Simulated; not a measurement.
# Run report: Si2H8, molecular dynamics (part 1 of 3)

System: Si2H8.
Method: RKS revPBE-D4/def2-SVP.

It belongs to a series of runs on one base structure; here: dynamics from the highest image of the converged band. Figures and captions count atoms from 1; the log counts them from 0 in places.

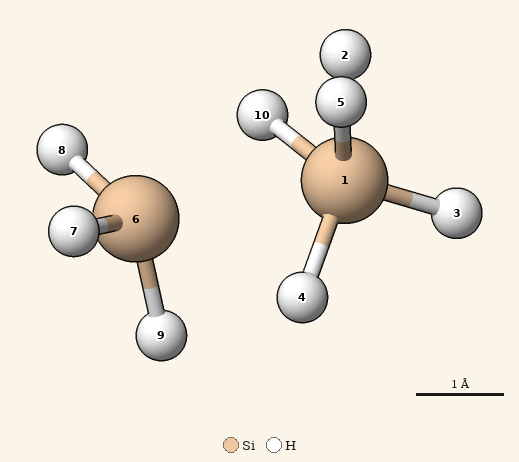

**Figure 1.** The input geometry (ball-and-stick view, seen at a tilt; atoms are numbered from 1 in the order of the input). Bond lengths as drawn: H–Si 1.50 to 1.64 Å.

**Input**
```yaml
crystal:
  periodic: [false, false, false]
  atoms:
    - { symbol: Si, position_ang: [-0.097369, -0.047723, -0.01442] }
    - { symbol: H, position_ang: [0.392004, -0.66266, 1.571923] }
    - { symbol: H, position_ang: [0.977665, 0.999283, 0.144682] }
    - { symbol: H, position_ang: [-1.012061, 0.586032, -1.090632] }
    - { symbol: H, position_ang: [0.198969, -1.412891, -0.572004] }
    - { symbol: Si, position_ang: [-2.542313, 0.14816, 1.081448] }
    - { symbol: H, position_ang: [-3.239837, -0.646108, 0.011783] }
    - { symbol: H, position_ang: [-3.083576, -0.235739, 2.440824] }
    - { symbol: H, position_ang: [-2.738795, 1.621145, 0.852679] }
    - { symbol: H, position_ang: [-0.751584, -0.349498, 1.461116] }
basis:
  gaussian: { orbitals: def2-SVP }
hamiltonian:
  xc: revpbe
  dispersion: d4
md:
  timestep: 0.5
  n_steps: 200
  ensemble: nve
  temperature: 300.0
  initial_velocities: maxwell_boltzmann
  seed: 7378
```

Machine: 1 thread of AMD EPYC (Zen 5), 32 GiB of memory available, shared host.

Launch command:
```bash
dft run input.yaml --threads 1 --pin off --max-ram 2048MiB --backend cpu --events-out ev --progress --plain --runs-dir out
```

**What the program printed**
```
Engine: dft, x86_64-unknown-linux-gnu
Functional definition: revPBE
  parameter kappa = 1.245
  parameter beta = 0.06672455060314922
  exchange = pbe_x(kappa = kappa, mu = beta*pi^2/3)
  correlation = pbe_c(beta = beta)
856 factors; their error is unknown
mean field evaluation 1: about -15872.3319 eV, gradient 1.4e1 eV
mean field evaluation 2: about -15873.0094 eV, gradient 7.4e0 eV
mean field evaluation 4: about -15873.2603 eV, gradient 4.5e-1 eV
mean field evaluation 8: about -15873.1898 eV, gradient 1.7e-1 eV
mean field evaluation 16: about -15873.1899 eV, gradient 1.8e-5 eV
mean field -15873.18986059 eV, -583.3289681420 hartree, gradient 1.8e-5 eV, S^2 0.000000; 0 other end points of the search recorded, 0 dependent functions left out
the calculation of the forces begins
reference -15873.18990695 eV, -583.3289698458 hartree; 18, 18 occupied and 58, 58 virtual orbitals, 856 factors
md step     0: t =     0.00 fs  T =   300.0 K  F+E_penalty+E_count = -15873.71642881 eV  E_kin = 0.310224 eV  conserved = -15873.40620482 eV  (24 SCF iters)
these checks for a lower state are left out or cut short: starts, cluster_reference, orbital_swaps, neighbouring_geometries, increment
856 factors; their error is unknown
mean field -15873.18214775 eV, -583.3286847006 hartree, gradient 9.2e-6 eV, S^2 0.000000; 0 other end points of the search recorded, 0 dependent functions left out
the calculation of the forces begins
reference -15873.18219406 eV, -583.3286864024 hartree; 18, 18 occupied and 58, 58 virtual orbitals, 856 factors
md step     1: t =     0.50 fs  T =   293.2 K  F+E_penalty+E_count = -15873.70935533 eV  E_kin = 0.303229 eV  conserved = -15873.40612606 eV  (28 SCF iters, 3 dispersion substeps)
[... from here on the SCF iterations and repeated set-up lines of each step are left out, up to the last step ...]
md step     2: t =     1.00 fs  T =   273.6 K  F+E_penalty+E_count = -15873.68890423 eV  E_kin = 0.282972 eV  conserved = -15873.40593206 eV  (28 SCF iters, 3 dispersion substeps)
md step     3: t =     1.50 fs  T =   244.1 K  F+E_penalty+E_count = -15873.65809547 eV  E_kin = 0.252445 eV  conserved = -15873.40565052 eV  (29 SCF iters, 3 dispersion substeps)
md step     4: t =     2.00 fs  T =   208.9 K  F+E_penalty+E_count = -15873.62133899 eV  E_kin = 0.216015 eV  conserved = -15873.40532441 eV  (29 SCF iters, 3 dispersion substeps)
md step     5: t =     2.50 fs  T =   172.9 K  F+E_penalty+E_count = -15873.58375919 eV  E_kin = 0.178755 eV  conserved = -15873.40500403 eV  (29 SCF iters, 3 dispersion substeps)
md step     6: t =     3.00 fs  T =   140.8 K  F+E_penalty+E_count = -15873.55038851 eV  E_kin = 0.145647 eV  conserved = -15873.40474134 eV  (28 SCF iters, 3 dispersion substeps)
md step     7: t =     3.50 fs  T =   116.8 K  F+E_penalty+E_count = -15873.52535378 eV  E_kin = 0.120776 eV  conserved = -15873.40457797 eV  (28 SCF iters, 3 dispersion substeps)
md step     8: t =     4.00 fs  T =   103.2 K  F+E_penalty+E_count = -15873.51122790 eV  E_kin = 0.106693 eV  conserved = -15873.40453508 eV  (28 SCF iters, 3 dispersion substeps)
md step     9: t =     4.50 fs  T =   100.7 K  F+E_penalty+E_count = -15873.50869704 eV  E_kin = 0.104088 eV  conserved = -15873.40460875 eV  (28 SCF iters, 3 dispersion substeps)
md step    10: t =     5.00 fs  T =   108.2 K  F+E_penalty+E_count = -15873.51661520 eV  E_kin = 0.111843 eV  conserved = -15873.40477254 eV  (28 SCF iters, 3 dispersion substeps)
md step    11: t =     5.50 fs  T =   123.2 K  F+E_penalty+E_count = -15873.53240871 eV  E_kin = 0.127423 eV  conserved = -15873.40498589 eV  (28 SCF iters, 3 dispersion substeps)
md step    12: t =     6.00 fs  T =   142.6 K  F+E_penalty+E_count = -15873.55270150 eV  E_kin = 0.147496 eV  conserved = -15873.40520573 eV  (28 SCF iters, 3 dispersion substeps)
md step    13: t =     6.50 fs  T =   163.0 K  F+E_penalty+E_count = -15873.57399295 eV  E_kin = 0.168598 eV  conserved = -15873.40539469 eV  (28 SCF iters, 3 dispersion substeps)
md step    14: t =     7.00 fs  T =   181.5 K  F+E_penalty+E_count = -15873.59325391 eV  E_kin = 0.187726 eV  conserved = -15873.40552762 eV  (28 SCF iters, 3 dispersion substeps)
md step    15: t =     7.50 fs  T =   196.1 K  F+E_penalty+E_count = -15873.60836139 eV  E_kin = 0.202772 eV  conserved = -15873.40558896 eV  (28 SCF iters, 3 dispersion substeps)
md step    16: t =     8.00 fs  T =   205.8 K  F+E_penalty+E_count = -15873.61837256 eV  E_kin = 0.212805 eV  conserved = -15873.40556775 eV  (28 SCF iters, 3 dispersion substeps)
md step    17: t =     8.50 fs  T =   211.0 K  F+E_penalty+E_count = -15873.62368134 eV  E_kin = 0.218219 eV  conserved = -15873.40546242 eV  (25 SCF iters, 3 dispersion substeps)
md step    18: t =     9.00 fs  T =   213.5 K  F+E_penalty+E_count = -15873.62607003 eV  E_kin = 0.220795 eV  conserved = -15873.40527533 eV  (29 SCF iters, 3 dispersion substeps)
md step    19: t =     9.50 fs  T =   216.3 K  F+E_penalty+E_count = -15873.62867478 eV  E_kin = 0.223658 eV  conserved = -15873.40501708 eV  (28 SCF iters, 3 dispersion substeps)
md step    20: t =    10.00 fs  T =   223.5 K  F+E_penalty+E_count = -15873.63581109 eV  E_kin = 0.231099 eV  conserved = -15873.40471196 eV  (28 SCF iters, 3 dispersion substeps)
md step    21: t =    10.50 fs  T =   240.0 K  F+E_penalty+E_count = -15873.65258384 eV  E_kin = 0.248182 eV  conserved = -15873.40440208 eV  (27 SCF iters, 3 dispersion substeps)
md step    22: t =    11.00 fs  T =   270.8 K  F+E_penalty+E_count = -15873.68421890 eV  E_kin = 0.280070 eV  conserved = -15873.40414935 eV  (27 SCF iters, 3 dispersion substeps)
md step    23: t =    11.50 fs  T =   320.2 K  F+E_penalty+E_count = -15873.73511005 eV  E_kin = 0.331080 eV  conserved = -15873.40402976 eV  (27 SCF iters, 3 dispersion substeps)
md step    24: t =    12.00 fs  T =   390.3 K  F+E_penalty+E_count = -15873.80767238 eV  E_kin = 0.403551 eV  conserved = -15873.40412111 eV  (27 SCF iters, 3 dispersion substeps)
md step    25: t =    12.50 fs  T =   480.3 K  F+E_penalty+E_count = -15873.90118045 eV  E_kin = 0.496689 eV  conserved = -15873.40449130 eV  (27 SCF iters, 3 dispersion substeps)
md step    26: t =    13.00 fs  T =   585.7 K  F+E_penalty+E_count = -15874.01080252 eV  E_kin = 0.605621 eV  conserved = -15873.40518180 eV  (27 SCF iters, 3 dispersion substeps)
md step    27: t =    13.50 fs  T =   697.1 K  F+E_penalty+E_count = -15874.12707711 eV  E_kin = 0.720888 eV  conserved = -15873.40618895 eV  (26 SCF iters, 3 dispersion substeps)
md step    28: t =    14.00 fs  T =   801.4 K  F+E_penalty+E_count = -15874.23614702 eV  E_kin = 0.828719 eV  conserved = -15873.40742831 eV  (26 SCF iters, 3 dispersion substeps)
md step    29: t =    14.50 fs  T =   882.5 K  F+E_penalty+E_count = -15874.32125763 eV  E_kin = 0.912572 eV  conserved = -15873.40868550 eV  (26 SCF iters, 3 dispersion substeps)
md step    30: t =    15.00 fs  T =   925.0 K  F+E_penalty+E_count = -15874.36616171 eV  E_kin = 0.956566 eV  conserved = -15873.40959586 eV  (25 SCF iters, 3 dispersion substeps)
md step    31: t =    15.50 fs  T =   919.6 K  F+E_penalty+E_count = -15874.36065902 eV  E_kin = 0.950956 eV  conserved = -15873.40970274 eV  (25 SCF iters, 3 dispersion substeps)
md step    32: t =    16.00 fs  T =   868.9 K  F+E_penalty+E_count = -15874.30717376 eV  E_kin = 0.898490 eV  conserved = -15873.40868377 eV  (25 SCF iters, 3 dispersion substeps)
md step    33: t =    16.50 fs  T =   791.3 K  F+E_penalty+E_count = -15874.22492451 eV  E_kin = 0.818229 eV  conserved = -15873.40669545 eV  (25 SCF iters, 3 dispersion substeps)
md step    34: t =    17.00 fs  T =   717.8 K  F+E_penalty+E_count = -15874.14682818 eV  E_kin = 0.742288 eV  conserved = -15873.40453973 eV  (25 SCF iters, 3 dispersion substeps)
md step    35: t =    17.50 fs  T =   680.7 K  F+E_penalty+E_count = -15874.10718987 eV  E_kin = 0.703893 eV  conserved = -15873.40329696 eV  (25 SCF iters, 3 dispersion substeps)
md step    36: t =    18.00 fs  T =   698.5 K  F+E_penalty+E_count = -15874.12583423 eV  E_kin = 0.722304 eV  conserved = -15873.40353016 eV  (24 SCF iters, 3 dispersion substeps)
md step    37: t =    18.50 fs  T =   768.8 K  F+E_penalty+E_count = -15874.19988333 eV  E_kin = 0.795039 eV  conserved = -15873.40484479 eV  (25 SCF iters, 3 dispersion substeps)
md step    38: t =    19.00 fs  T =   873.2 K  F+E_penalty+E_count = -15874.30926451 eV  E_kin = 0.902946 eV  conserved = -15873.40631840 eV  (25 SCF iters, 3 dispersion substeps)
md step    39: t =    19.50 fs  T =   989.1 K  F+E_penalty+E_count = -15874.43009978 eV  E_kin = 1.022824 eV  conserved = -15873.40727589 eV  (25 SCF iters, 3 dispersion substeps)
md step    40: t =    20.00 fs  T =  1100.0 K  F+E_penalty+E_count = -15874.54510421 eV  E_kin = 1.137490 eV  conserved = -15873.40761407 eV  (25 SCF iters, 3 dispersion substeps)
md step    41: t =    20.50 fs  T =  1197.5 K  F+E_penalty+E_count = -15874.64591602 eV  E_kin = 1.238318 eV  conserved = -15873.40759759 eV  (25 SCF iters, 3 dispersion substeps)
md step    42: t =    21.00 fs  T =  1278.8 K  F+E_penalty+E_count = -15874.72986399 eV  E_kin = 1.322359 eV  conserved = -15873.40750481 eV  (25 SCF iters, 3 dispersion substeps)
md step    43: t =    21.50 fs  T =  1342.9 K  F+E_penalty+E_count = -15874.79609352 eV  E_kin = 1.388642 eV  conserved = -15873.40745151 eV  (26 SCF iters, 3 dispersion substeps)
md step    44: t =    22.00 fs  T =  1389.0 K  F+E_penalty+E_count = -15874.84376916 eV  E_kin = 1.436353 eV  conserved = -15873.40741594 eV  (25 SCF iters, 3 dispersion substeps)
md step    45: t =    22.50 fs  T =  1416.7 K  F+E_penalty+E_count = -15874.87226232 eV  E_kin = 1.464939 eV  conserved = -15873.40732350 eV  (25 SCF iters, 3 dispersion substeps)
md step    46: t =    23.00 fs  T =  1426.4 K  F+E_penalty+E_count = -15874.88213226 eV  E_kin = 1.475010 eV  conserved = -15873.40712220 eV  (26 SCF iters, 3 dispersion substeps)
md step    47: t =    23.50 fs  T =  1420.7 K  F+E_penalty+E_count = -15874.87586858 eV  E_kin = 1.469071 eV  conserved = -15873.40679794 eV  (25 SCF iters, 3 dispersion substeps)
md step    48: t =    24.00 fs  T =  1403.8 K  F+E_penalty+E_count = -15874.85804943 eV  E_kin = 1.451676 eV  conserved = -15873.40637366 eV  (25 SCF iters, 3 dispersion substeps)
md step    49: t =    24.50 fs  T =  1382.0 K  F+E_penalty+E_count = -15874.83496861 eV  E_kin = 1.429076 eV  conserved = -15873.40589211 eV  (25 SCF iters, 3 dispersion substeps)
md step    50: t =    25.00 fs  T =  1362.1 K  F+E_penalty+E_count = -15874.81395141 eV  E_kin = 1.408548 eV  conserved = -15873.40540362 eV  (25 SCF iters, 3 dispersion substeps)
md step    51: t =    25.50 fs  T =  1351.5 K  F+E_penalty+E_count = -15874.80251711 eV  E_kin = 1.397554 eV  conserved = -15873.40496285 eV  (25 SCF iters, 3 dispersion substeps)
md step    52: t =    26.00 fs  T =  1356.6 K  F+E_penalty+E_count = -15874.80745361 eV  E_kin = 1.402830 eV  conserved = -15873.40462320 eV  (25 SCF iters, 3 dispersion substeps)
md step    53: t =    26.50 fs  T =  1382.4 K  F+E_penalty+E_count = -15874.83390399 eV  E_kin = 1.429474 eV  conserved = -15873.40442961 eV  (26 SCF iters, 3 dispersion substeps)
md step    54: t =    27.00 fs  T =  1431.5 K  F+E_penalty+E_count = -15874.88467056 eV  E_kin = 1.480261 eV  conserved = -15873.40440974 eV  (25 SCF iters, 3 dispersion substeps)
md step    55: t =    27.50 fs  T =  1504.0 K  F+E_penalty+E_count = -15874.95986859 eV  E_kin = 1.555292 eV  conserved = -15873.40457611 eV  (25 SCF iters, 3 dispersion substeps)
md step    56: t =    28.00 fs  T =  1597.4 K  F+E_penalty+E_count = -15875.05679371 eV  E_kin = 1.651868 eV  conserved = -15873.40492597 eV  (23 SCF iters, 3 dispersion substeps)
md step    57: t =    28.50 fs  T =  1706.4 K  F+E_penalty+E_count = -15875.16994360 eV  E_kin = 1.764507 eV  conserved = -15873.40543677 eV  (25 SCF iters, 3 dispersion substeps)
md step    58: t =    29.00 fs  T =  1823.1 K  F+E_penalty+E_count = -15875.29134318 eV  E_kin = 1.885277 eV  conserved = -15873.40606588 eV  (25 SCF iters, 3 dispersion substeps)
md step    59: t =    29.50 fs  T =  1938.4 K  F+E_penalty+E_count = -15875.41124180 eV  E_kin = 2.004492 eV  conserved = -15873.40674968 eV  (25 SCF iters, 3 dispersion substeps)
md step    60: t =    30.00 fs  T =  2042.2 K  F+E_penalty+E_count = -15875.51915672 eV  E_kin = 2.111758 eV  conserved = -15873.40739922 eV  (25 SCF iters, 3 dispersion substeps)
md step    61: t =    30.50 fs  T =  2125.0 K  F+E_penalty+E_count = -15875.60528586 eV  E_kin = 2.197385 eV  conserved = -15873.40790046 eV  (25 SCF iters, 3 dispersion substeps)
md step    62: t =    31.00 fs  T =  2179.9 K  F+E_penalty+E_count = -15875.66227426 eV  E_kin = 2.254142 eV  conserved = -15873.40813248 eV  (25 SCF iters, 3 dispersion substeps)
md step    63: t =    31.50 fs  T =  2204.0 K  F+E_penalty+E_count = -15875.68706484 eV  E_kin = 2.279067 eV  conserved = -15873.40799788 eV  (25 SCF iters, 3 dispersion substeps)
md step    64: t =    32.00 fs  T =  2199.8 K  F+E_penalty+E_count = -15875.68227589 eV  E_kin = 2.274788 eV  conserved = -15873.40748739 eV  (24 SCF iters, 3 dispersion substeps)
md step    65: t =    32.50 fs  T =  2175.4 K  F+E_penalty+E_count = -15875.65626849 eV  E_kin = 2.249556 eV  conserved = -15873.40671263 eV  (24 SCF iters, 3 dispersion substeps)
md step    66: t =    33.00 fs  T =  2142.5 K  F+E_penalty+E_count = -15875.62139722 eV  E_kin = 2.215508 eV  conserved = -15873.40588941 eV  (24 SCF iters, 3 dispersion substeps)
md step    67: t =    33.50 fs  T =  2113.5 K  F+E_penalty+E_count = -15875.59080584 eV  E_kin = 2.185575 eV  conserved = -15873.40523118 eV  (24 SCF iters, 3 dispersion substeps)
md step    68: t =    34.00 fs  T =  2098.8 K  F+E_penalty+E_count = -15875.57520952 eV  E_kin = 2.170361 eV  conserved = -15873.40484851 eV  (24 SCF iters, 3 dispersion substeps)
md step    69: t =    34.50 fs  T =  2104.6 K  F+E_penalty+E_count = -15875.58110330 eV  E_kin = 2.176366 eV  conserved = -15873.40473710 eV  (24 SCF iters, 3 dispersion substeps)
md step    70: t =    35.00 fs  T =  2133.1 K  F+E_penalty+E_count = -15875.61061416 eV  E_kin = 2.205759 eV  conserved = -15873.40485552 eV  (24 SCF iters, 3 dispersion substeps)
md step    71: t =    35.50 fs  T =  2182.4 K  F+E_penalty+E_count = -15875.66195522 eV  E_kin = 2.256756 eV  conserved = -15873.40519901 eV  (24 SCF iters, 3 dispersion substeps)
md step    72: t =    36.00 fs  T =  2247.2 K  F+E_penalty+E_count = -15875.72952452 eV  E_kin = 2.323749 eV  conserved = -15873.40577542 eV  (24 SCF iters, 3 dispersion substeps)
md step    73: t =    36.50 fs  T =  2318.4 K  F+E_penalty+E_count = -15875.80396329 eV  E_kin = 2.397440 eV  conserved = -15873.40652359 eV  (24 SCF iters, 3 dispersion substeps)
md step    74: t =    37.00 fs  T =  2384.7 K  F+E_penalty+E_count = -15875.87324689 eV  E_kin = 2.465967 eV  conserved = -15873.40728019 eV  (24 SCF iters, 3 dispersion substeps)
md step    75: t =    37.50 fs  T =  2434.4 K  F+E_penalty+E_count = -15875.92519987 eV  E_kin = 2.517354 eV  conserved = -15873.40784622 eV  (23 SCF iters, 3 dispersion substeps)
md step    76: t =    38.00 fs  T =  2458.7 K  F+E_penalty+E_count = -15875.95052995 eV  E_kin = 2.542447 eV  conserved = -15873.40808329 eV  (25 SCF iters, 3 dispersion substeps)
md step    77: t =    38.50 fs  T =  2453.4 K  F+E_penalty+E_count = -15875.94501272 eV  E_kin = 2.537055 eV  conserved = -15873.40795751 eV  (25 SCF iters, 3 dispersion substeps)
md step    78: t =    39.00 fs  T =  2420.1 K  F+E_penalty+E_count = -15875.91008923 eV  E_kin = 2.502558 eV  conserved = -15873.40753111 eV  (25 SCF iters, 3 dispersion substeps)
md step    79: t =    39.50 fs  T =  2364.5 K  F+E_penalty+E_count = -15875.85198604 eV  E_kin = 2.445072 eV  conserved = -15873.40691433 eV  (25 SCF iters, 3 dispersion substeps)
md step    80: t =    40.00 fs  T =  2295.5 K  F+E_penalty+E_count = -15875.77999318 eV  E_kin = 2.373771 eV  conserved = -15873.40622181 eV  (25 SCF iters, 3 dispersion substeps)
md step    81: t =    40.50 fs  T =  2223.3 K  F+E_penalty+E_count = -15875.70459021 eV  E_kin = 2.299037 eV  conserved = -15873.40555365 eV  (25 SCF iters, 3 dispersion substeps)
md step    82: t =    41.00 fs  T =  2157.4 K  F+E_penalty+E_count = -15875.63589173 eV  E_kin = 2.230909 eV  conserved = -15873.40498225 eV  (25 SCF iters, 3 dispersion substeps)
md step    83: t =    41.50 fs  T =  2106.2 K  F+E_penalty+E_count = -15875.58256709 eV  E_kin = 2.178007 eV  conserved = -15873.40455996 eV  (25 SCF iters, 3 dispersion substeps)
md step    84: t =    42.00 fs  T =  2076.0 K  F+E_penalty+E_count = -15875.55107956 eV  E_kin = 2.146763 eV  conserved = -15873.40431694 eV  (25 SCF iters, 3 dispersion substeps)
md step    85: t =    42.50 fs  T =  2070.4 K  F+E_penalty+E_count = -15875.54519364 eV  E_kin = 2.140931 eV  conserved = -15873.40426298 eV  (25 SCF iters, 3 dispersion substeps)
md step    86: t =    43.00 fs  T =  2090.2 K  F+E_penalty+E_count = -15875.56580750 eV  E_kin = 2.161418 eV  conserved = -15873.40438980 eV  (25 SCF iters, 3 dispersion substeps)
```

Time and hardware: the revPBE-D4/def2-SVP dynamics run behind this (10 atoms in its input) took 2.2 min of wall time on one thread of AMD EPYC 9R45 (Zen 5). The machine was shared, and the program was a development build.
